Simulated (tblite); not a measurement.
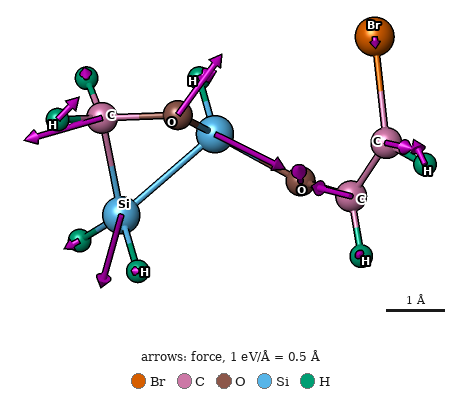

Starting geometry of C3H7BrO2Si2 with the computed forces as purple arrows. A ball-and-stick model, seen from a free direction.

Method: GFN2-xTB geometry optimisation, gas phase in tblite. 

Question: What follows when this structure is relaxed?

Answer: It isn't relaxed: the largest force vector, on a Si atom, is 3.22 eV/Å. The final displacements have little in common with the starting forces (cosine between the two patterns 0.22). The energy falls by 1.832 eV in 154 geometry steps. An H atom moves most after the best rigid fit: 1.11 Å. Largest moves by element: H 1.11 Å, O 0.87 Å, Si 0.46 Å, Br 0.41 Å, C 0.30 Å. Near-neighbour distances that change, for instance: O–Si 2.282 → 2.602 Å, Br–Si 3.543 → 3.302 Å, Si–Si 2.211 → 2.299 Å, C–Si 1.848 → 1.936 Å. Among the angles between lasting bonds that change: Si–O–C 94.3° → 107.2°, O–C–Si 88.2° → 99.8°, Si–Si–H 115.2° → 126.0°. Among other motions, torsion angles change about O–Si by about 65°, C–O by about 60°, C–O by about 45°. The run took 2.5 s on 1 thread of Arm Neoverse N1 (shared host).
